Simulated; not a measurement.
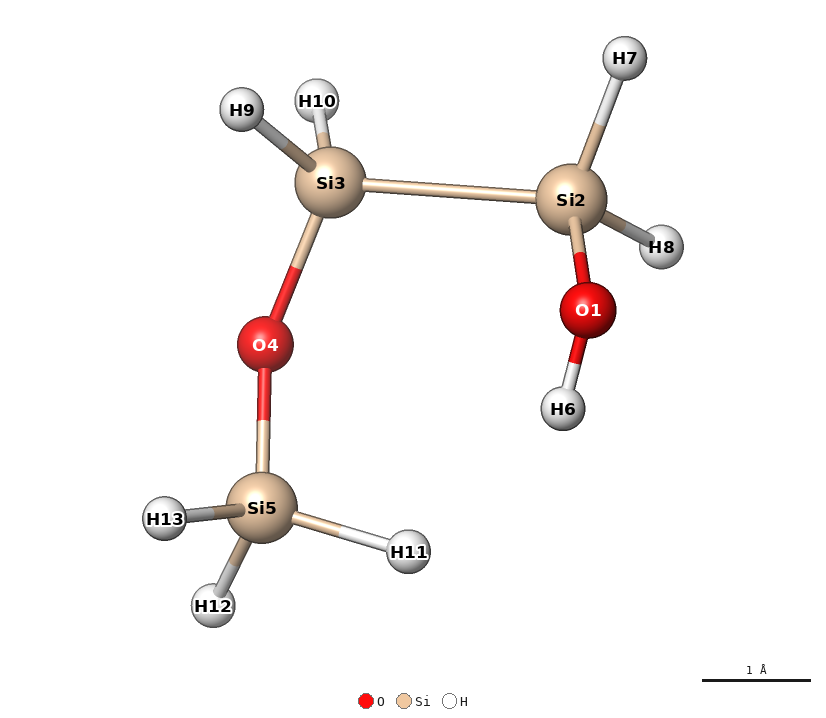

The computed structure is the end point of a PBE0-D4/def2-TZVP optimisation.

Give these bond angles: O1–Si2–Si3, O1–Si2–H7, O1–Si2–H8, Si2–Si3–O4, Si2–Si3–H9, Si2–Si3–H10, Si3–Si2–H7, Si3–O4–Si5, O4–Si3–H9, O4–Si3–H10, O4–Si5–H11, O4–Si5–H13.

```csv
angle,degrees
O1–Si2–Si3,111.1
O1–Si2–H7,106.1
O1–Si2–H8,111.1
Si2–Si3–O4,109.6
Si2–Si3–H9,111.0
Si2–Si3–H10,111.5
Si3–Si2–H7,110.7
Si3–O4–Si5,143.9
O4–Si3–H9,108.9
O4–Si3–H10,107.7
O4–Si5–H11,109.8
O4–Si5–H13,110.9
```

Time and hardware: a run of the PBE0-D4/def2-TZVP relaxation behind this needed 3.7 min of wall time on 4 threads of Arm Neoverse V1. Shared host; development build.
